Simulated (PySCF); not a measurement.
# C₂H₇AlO, SMILES `C[Al](C)O`: electronic structure

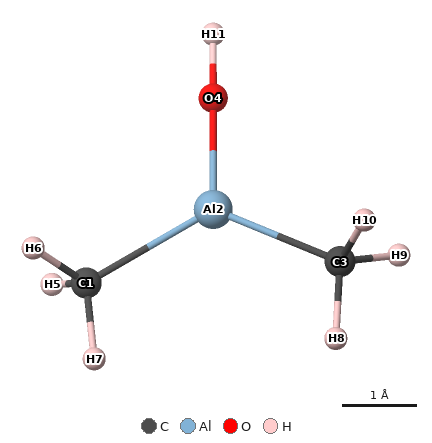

The molecule, with its atoms numbered as below. No frequency check shows the geometry to be a minimum.

Coordinates in Å:

```
C1       1.7685   -0.8798   -0.0009
Al2      0.0002    0.0524    0.0048
C3      -1.7672   -0.8820   -0.0009
O4      -0.0017    1.6999   -0.0016
H5       2.4166   -0.5078    0.7973
H6       2.3072   -0.7058   -0.9364
H7       1.6844   -1.9603    0.1235
H8      -1.6817   -1.9624    0.1235
H9      -2.4157   -0.5108    0.7973
H10     -2.3061   -0.7088   -0.9364
H11     -0.0021    2.6458   -0.0075
```

### 1. Bonding charge

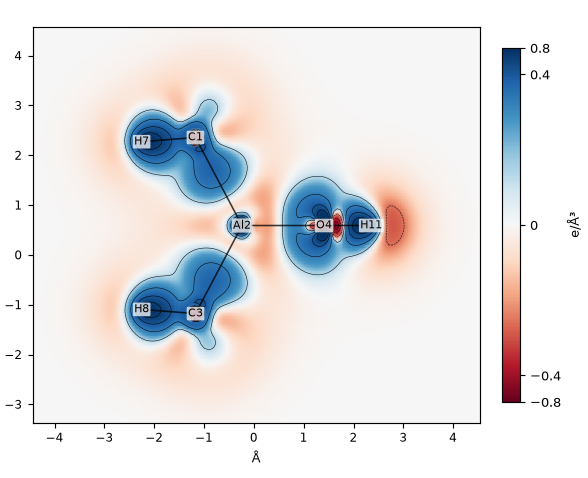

Deformation density (molecule less spherical, spin-averaged free atoms) in the plane of C1, Al2, C3, O4, H7, H8 and H11; colour scale in e/Å³, logarithmic beyond ±0.1; blue: gain, red: loss.

Level of theory: PBE0/6-311G** (PySCF), at a geometry from GFN2-xTB.

Q: How much density has each bond in this plane gained at its critical point, relative to the free atoms?

A: O4–H11: +0.82 e/Å³ at the bond critical point (bond length 0.95 Å, Mayer order 0.9). C1–H7 and C3–H8: +0.63 e/Å³ at the bond critical point (bond length 1.09 Å, Mayer order 1.0). C1–Al2 and Al2–C3: +0.13 e/Å³ at the bond critical point (bond length 2.00 Å, Mayer order 0.9). Al2–O4: −0.01 e/Å³ at the bond critical point (bond length 1.65 Å, Mayer order 1.1); up to 0.6 Å beside the axis the gain reaches +0.20 e/Å³. In all, 2.5 electrons gather in the regions of gain relative to the promolecule. A small or negative value marks a very polar bond, one between electron-rich atoms, whose free-atom densities already overlap strongly, a long bond to a heavier atom, or a closed-shell contact such as a hydrogen bond.

Q: Where do the Hirshfeld charges lie?

A: The highest Hirshfeld charge is on Al2 (+0.60 e), the lowest on O4 (−0.40 e).

### 2. Local ionisation energy

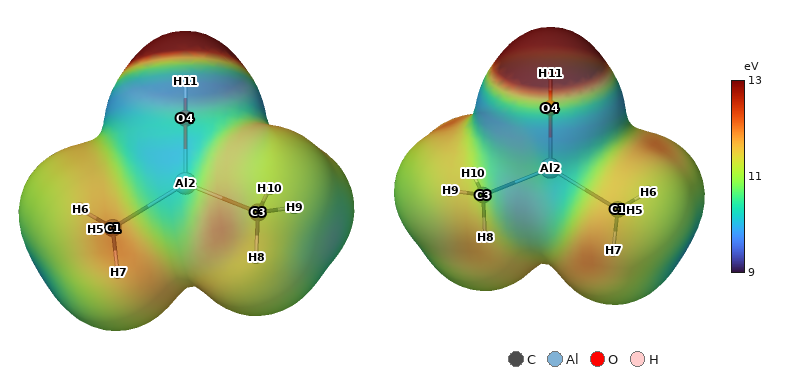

Average local ionisation energy on the surface of electron density 0.001 a.u. (back view left, front view right).

Q: Where are the most loosely bound electrons on this surface?

A: The lowest value is 9.9 eV, 1.9 Å from O4, and at like points elsewhere. Further minima include 10.0 eV, near H6 (1.83 Å), H7 (1.92 Å), H5 (1.95 Å) and C1 (2.02 Å), and at like points elsewhere; 10.0 eV, over Al2, off the plane of its three bonds (1.9 Å). For comparison, the highest occupied orbital lies at −7.2 eV.

### 3. Excited states

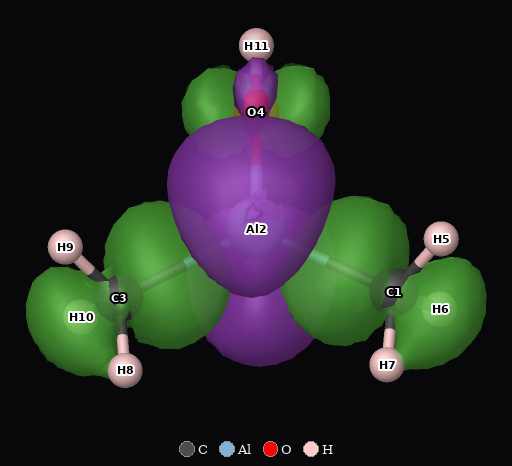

Unrelaxed difference density of S₁ less the ground state (TDA singlet states), ±0.02 e/Å³; purple: gain, green: loss.

Level of theory: PBE0/6-31+G* (PySCF), at a geometry from GFN2-xTB.

Q: How does the charge move on excitation?

A: 0.80 e is displaced in all, of which about 0.5 e passes between atoms: C1 and C3 (0.19 e each) and O4 (0.04 e) lose electrons and Al2 (0.50 e) gains them. The state: 5.80 eV (214 nm), f = 0.001 (very weak); the leading pair carries 100 %; hole on C1 and C3 (27 % each), Al2 (17 %) and O4 (12 %), electron on Al2 (67 %), C1 and C3 (8 % each) and O4 (7 %); their centroids lie 0.4 Å apart.

### 4. Removing or adding an electron

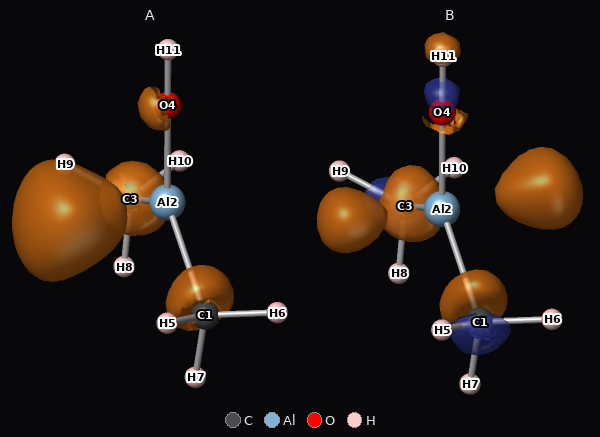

The Fukui function f⁺ from two separate SCF calculations and the density of the LUMO, at ±0.02 e/Å³ (orange positive, blue negative).

Level of theory: HF/def2-TZVP (PySCF), at a geometry from GFN2-xTB.

Q: Which panel is which, and how good is the frozen-orbital picture?

A: B is f⁺ (it has negative regions), A the LUMO density. The LUMO lies on Al2 (45 %) and C1 and C3 (11 % each); f⁺ (Hirshfeld-condensed) is largest on Al2 (0.42); the vertical electron affinity is −2.51 eV (the stability of the anion's solution wasn't checked; negative, but this basis has no diffuse functions, so it doesn't show that the anion is unbound). Relaxation shifts 8 % of the electron between atoms. The orbital energy is 2.66 eV.

### 5. Localised orbitals

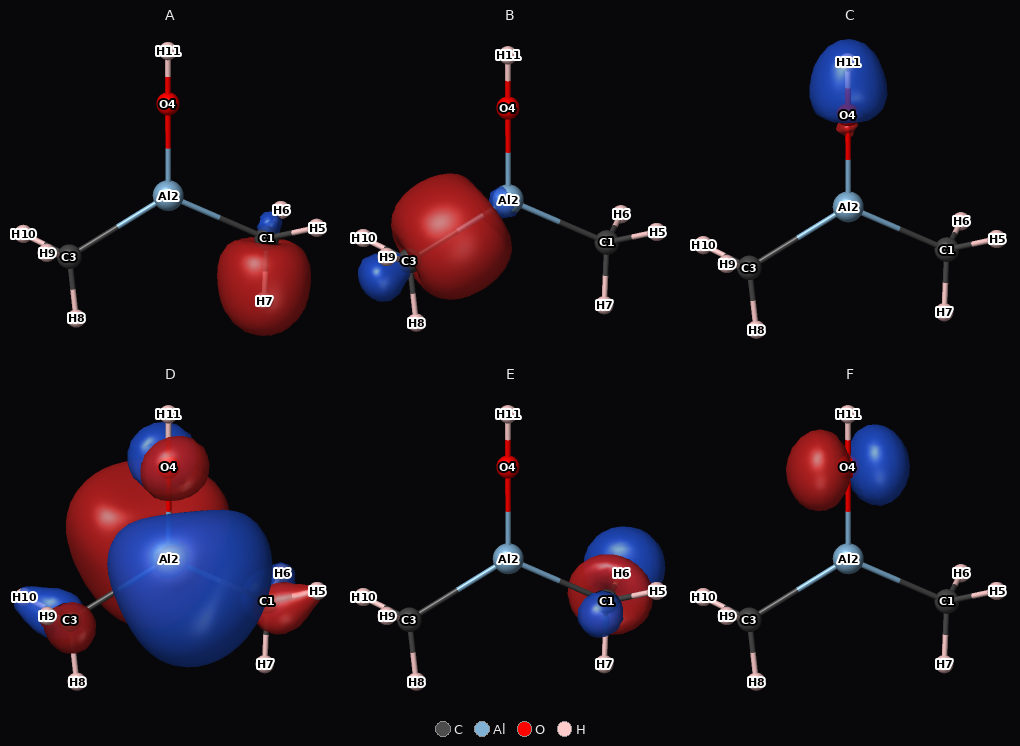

Intrinsic bond orbitals (IBO), occupied and valence-virtual; each surface holds about 70 % of the orbital's density. Energies are diagonal elements of the Fock matrix.

Computed with PySCF, B3LYP/def2-TZVP, geometry: GFN2-xTB.

Q: Identify each orbital.

A: By panel:
- A: σ bond C1–H7 (C1 56 %, H7 42 %; −12.7 eV)
- B: σ bond C3–Al2 (C3 71 %, Al2 29 %; −9.4 eV)
- C: σ bond O4–H11 (O4 69 %, H11 30 %; −20.2 eV)
- D: empty orbital on Al2 (Al2 90 %, O4 7 %; 0.5 eV)
- E: σ* orbital H6–C1 (H6 57 %, C1 43 %; 9.7 eV)
- F: lone pair on O4 (p-type) (O4 95 %, Al2 4 %; −8.7 eV)

Q: How do all the valence pairs divide up?

A: 12 pairs: 9 σ bonds, 2 lone pairs and 1 strongly polarised pair.

The PySCF runs shown took 12 s, 68 s, 10 s and 17 s on 1 thread of Intel(R) Xeon(R) Platinum 8259CL CPU @ 2.50GHz (Skylake/Cascade Lake) (shared host).
